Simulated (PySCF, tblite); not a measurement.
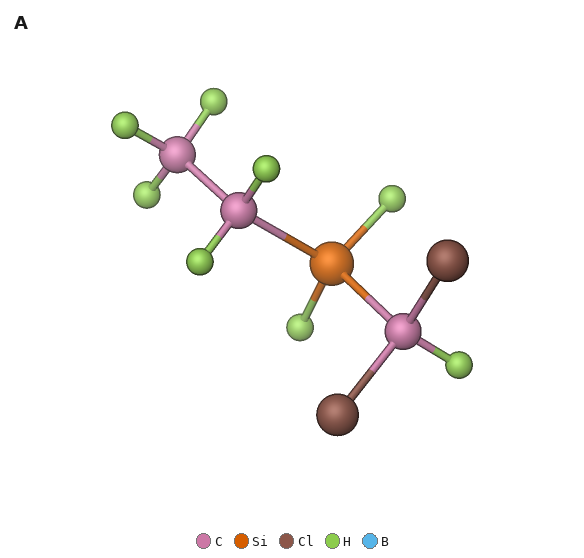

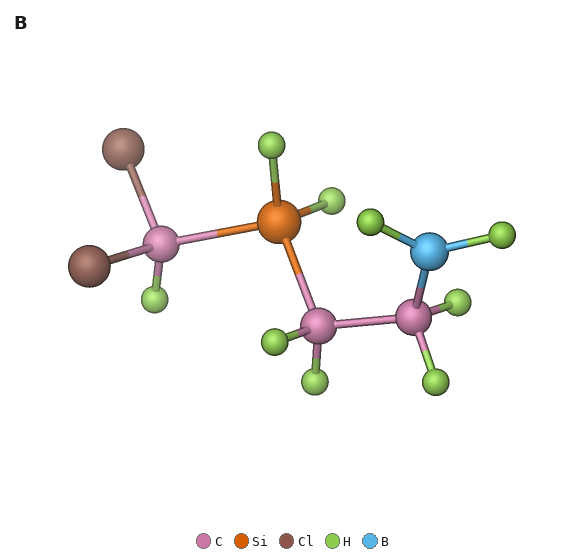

Two related species, optimised with GFN2-xTB; properties computed with PySCF 2.14.0. Both: charge 0, singlet.

Identify both.

A is C3H8Cl2Si (CC[SiH2]C(Cl)Cl), B is C3H9BCl2Si (BCC[SiH2]C(Cl)Cl).

Compare them. With PBE0/pcSseg-1: dipole moment (D), HOMO–LUMO gap (eV), HOMO energy (Kohn–Sham orbital) (eV), shielding of Si (ppm), Hirshfeld charge of Si (e), IAO charge of Si (e). With B3LYP/def2-SVPD: lowest vertical singlet excitation (eV), mean static polarisability (bohr³). With GFN2-xTB: mean Si–C length (Å), mean Si–H length (Å).

| quantity | A | B |
| --- | --- | --- |
| dipole moment (D) | 1.94 | 2.88 |
| HOMO–LUMO gap (eV) | 7.84 | 6.35 |
| HOMO energy (Kohn–Sham orbital) (eV) | −8.06 | −8.00 |
| shielding of Si (ppm) | 375.1 | 371.0 |
| Hirshfeld charge of Si (e) | 0.33 | 0.32 |
| IAO charge of Si (e) | 0.77 | 0.77 |
| lowest vertical singlet excitation (eV) | 6.13 | 5.26 |
| mean static polarisability (bohr³) | 92.2 | 105.5 |
| mean Si–C length (Å) | 1.912 | 1.912 |
| mean Si–H length (Å) | 1.465 | 1.464 |

Each is one conformer, and GFN2-xTB frequency runs at these geometries show minima.

The geometry is semi-empirical. Around B, Si such bond lengths and angles can be off by a tenth of an ångström or more and by several degrees, and values that hang on the shape move with them.

Wall times with 14 to 16 atoms in the input: PBE0/pcSseg-1 NMR shielding in PySCF (2 runs), 37 to 51 s each; TDDFT B3LYP/def2-SVPD in PySCF (2 runs), 57 to 77 s each. They ran on one thread of Arm Neoverse N1. Each time covers all that its run computed. The hosts were shared with other jobs, which can slow a run.
